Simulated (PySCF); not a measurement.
**SCS-MP2/def2-TZVPPD run of KNa (Sodium Potassium)**

What is the energy change on altering one bond length of KNa (Sodium Potassium) at SCS-MP2/def2-TZVPPD? Input form: a Python script.

The calculation is run with PySCF 2.14.0.

3 further runs of the same task are left out: 3 set aside as unsound or not needed. Runs told in other sessions of the task aren't counted.

## 1. Starting point

KNa has 2 atoms, charge 0, and is taken as a singlet. SMILES: `[Na][K]`. The shape comes from GFN2-xTB, which is rough for such elements, and wasn't checked as a minimum.

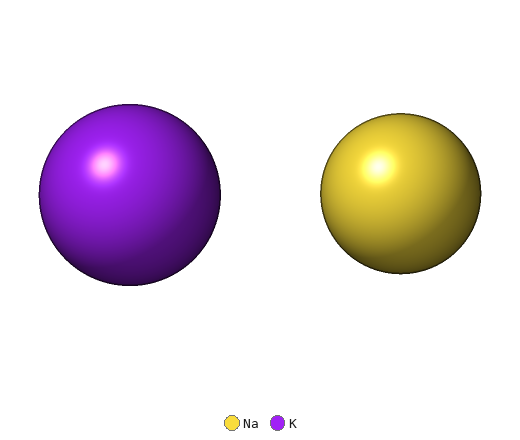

Viewed from a chosen angle; sodium yellow, potassium purple.

## 2. A single-point energy at SCS-MP2/def2-TZVPPD

Input file input.py:

```python
# Sodium Potassium
from pyscf import gto, scf, mp

mol = gto.M(
    atom='''
Na   0.000000   0.000000   0.000000
K    0.000000   0.000000   3.047590
''',
    max_memory=1860,
    spin=0,
    verbose=4,
    basis='def2-tzvppd',
)

myscf = scf.RHF(mol)
myscf.conv_tol = 1e-10
myscf.kernel()
if not myscf.converged:
    myscf = myscf.newton().run(myscf.mo_coeff, myscf.mo_occ)

pt = mp.MP2(myscf, frozen=6).run()
energy = myscf.e_tot + 1.2 * pt.e_corr_os + pt.e_corr_ss / 3
print('Final energy', energy)
```

On the command line:

```sh
$ OMP_NUM_THREADS=1 python input.py
```

The program printed:

```text
PySCF version 2.14.0

[INPUT] num. atoms = 2
[INPUT] num. electrons = 30
[INPUT] charge = 0
[INPUT] spin (= nelec alpha-beta = 2S) = 0
[INPUT] symmetry False subgroup None
[INPUT] Mole.unit = angstrom
[INPUT] Symbol           X                Y                Z      unit          X                Y                Z       unit  Magmom
[INPUT]  1 Na     0.000000000000   0.000000000000   0.000000000000 AA    0.000000000000   0.000000000000   0.000000000000 Bohr   0.0
[INPUT]  2 K      0.000000000000   0.000000000000   3.047590000000 AA    0.000000000000   0.000000000000   5.759110439963 Bohr   0.0

nuclear repulsion = 36.2903268098005
number of shells = 27
number of NR pGTOs = 124
number of NR cGTOs = 71
basis = def2-tzvppd
ecp = {}

******** <class 'pyscf.scf.hf.RHF'> ********
method = RHF
initial guess = minao
damping factor = 0
level_shift factor = 0
DIIS = <class 'pyscf.scf.diis.CDIIS'>
diis_start_cycle = 1
diis_space = 8
diis_damp = 0
SCF conv_tol = 1e-10
SCF conv_tol_grad = None
SCF max_cycles = 50
direct_scf = True
direct_scf_tol = 1e-13
Set gradient conv threshold to 1e-05
Initial guess from minao.
init E= -760.970047695997
  HOMO = -0.132627693394135  LUMO = -0.0157284202346109  gap/eV = 3.18099
cycle= 1 E= -760.993746343753  delta_E= -0.0237  |g|= 0.0506  |ddm|= 0.92
  HOMO = -0.153764642418003  LUMO = -0.00044846149189226  gap/eV = 4.17195
cycle= 2 E= -760.994905686179  delta_E= -0.00116  |g|= 0.0146  |ddm|= 0.124
  HOMO = -0.154070917463277  LUMO = 0.00116310137048359  gap/eV = 4.22413
cycle= 3 E= -760.995080956253  delta_E= -0.000175  |g|= 0.00657  |ddm|= 0.0351
  HOMO = -0.153169008076016  LUMO = 0.00196863040332396  gap/eV = 4.22151
cycle= 4 E= -760.995130301962  delta_E= -4.93e-05  |g|= 0.000816  |ddm|= 0.0277
  HOMO = -0.153017325520529  LUMO = 0.00197972591372242  gap/eV = 4.21768
cycle= 5 E= -760.995131624127  delta_E= -1.32e-06  |g|= 0.000221  |ddm|= 0.00448
  HOMO = -0.152978975884435  LUMO = 0.00197192142908076  gap/eV = 4.21643
cycle= 6 E= -760.995131746457  delta_E= -1.22e-07  |g|= 7.41e-05  |ddm|= 0.00147
  HOMO = -0.152976726609524  LUMO = 0.00196152097625557  gap/eV = 4.21608
cycle= 7 E= -760.995131764421  delta_E= -1.8e-08  |g|= 9.64e-06  |ddm|= 0.000794
  HOMO = -0.152976555457281  LUMO = 0.00196082812364118  gap/eV = 4.21606
cycle= 8 E= -760.995131764642  delta_E= -2.21e-10  |g|= 2.02e-06  |ddm|= 0.000111
  HOMO = -0.152976857780306  LUMO = 0.00196074876415864  gap/eV = 4.21607
cycle= 9 E= -760.995131764645  delta_E= -3.07e-12  |g|= 6.52e-07  |ddm|= 2.7e-05
  HOMO = -0.152976882496126  LUMO = 0.00196072934170832  gap/eV = 4.21607
Extra cycle  E= -760.995131764647  delta_E= -2.61e-12  |g|= 2.58e-07  |ddm|= 9.46e-06
converged SCF energy = -760.995131764647

******** <class 'pyscf.mp.mp2.RMP2'> ********
nocc = 9, nmo = 65
frozen orbitals 6
E(RMP2) = -761.340377533905  E_corr = -0.345245769257372
E(SCS-RMP2) = -761.327671440113  E_corr = -0.332539675465537
E_corr(same-spin) = -0.0943329780499727
E_corr(oppo-spin) = -0.250912791207399
Final energy -761.3276714401129
```

Run time: 1.3 s. Hardware: 1 thread of Arm Neoverse V1, shared host; peak memory 0.15 GiB.

## 3. The distorted shape

Input file job.py:

```python
from pyscf import gto, mp

molecule = gto.Mole()
molecule.atom = [
    ('Na', (0.000000, 0.000000, -3.657110)),
    ('K', (0.000000, 0.000000, 3.047590)),
]
molecule.max_memory = 1860
molecule.verbose = 3
molecule.charge = 0
molecule.basis = 'def2-tzvppd'
molecule.build()

mf = molecule.RHF()
mf.conv_tol = 1e-10
mf.kernel()
if not mf.converged:
    mf = mf.newton().run(mf.mo_coeff, mf.mo_occ)

pt = mp.MP2(mf, frozen=6).run()
e_tot = mf.e_tot + 1.2 * pt.e_corr_os + pt.e_corr_ss / 3
print('Final energy', e_tot)
```

On the command line:

```sh
$ OMP_NUM_THREADS=1 python job.py
```

The program printed:

```text
converged SCF energy = -760.96843662187
E(RMP2) = -761.308570584403  E_corr = -0.340133962532154
E(SCS-RMP2) = -761.298247073071  E_corr = -0.329810451200902
Final energy -761.2982470730714
```

Wall time 1.6 s (1 thread of Arm Neoverse V1, shared host); peak memory 0.15 GiB.

## 4. Results

Level: SCS-MP2/def2-TZVPPD, 6 core orbitals frozen.

```
                                                          quantity          value
                                         first shape: total energy  -761.32767 Eh
                 first shape: dipole moment (Hartree–Fock density)         3.22 D
                  first shape: HOMO energy (Hartree–Fock orbitals)       -4.16 eV
                  first shape: LUMO energy (Hartree–Fock orbitals)        0.05 eV
                first shape: HOMO–LUMO gap (Hartree–Fock orbitals)        4.22 eV
          first shape: correlation energy (6 core orbitals frozen)     -332.5 mEh
                                     distorted shape: total energy  -761.29825 Eh
             distorted shape: dipole moment (Hartree–Fock density)         5.85 D
              distorted shape: HOMO energy (Hartree–Fock orbitals)       -3.19 eV
              distorted shape: LUMO energy (Hartree–Fock orbitals)       -0.76 eV
            distorted shape: HOMO–LUMO gap (Hartree–Fock orbitals)        2.43 eV
      distorted shape: correlation energy (6 core orbitals frozen)     -329.8 mEh
energy change with the Na1–K2 bond stretched from 3.048 to 6.705 Å       0.801 eV
```

One bond (distorted shape) is far stretched, which a spin-restricted single reference describes badly; perturbation theory on it can break down and give far too much correlation. With the Na1–K2 bond stretched from 3.048 to 6.705 Å the energy rises by 0.80 eV (77.3 kJ/mol). The first shape isn't relaxed at this level, so the change isn't measured from a minimum. A restricted reference can't describe the breaking bond well at this length.
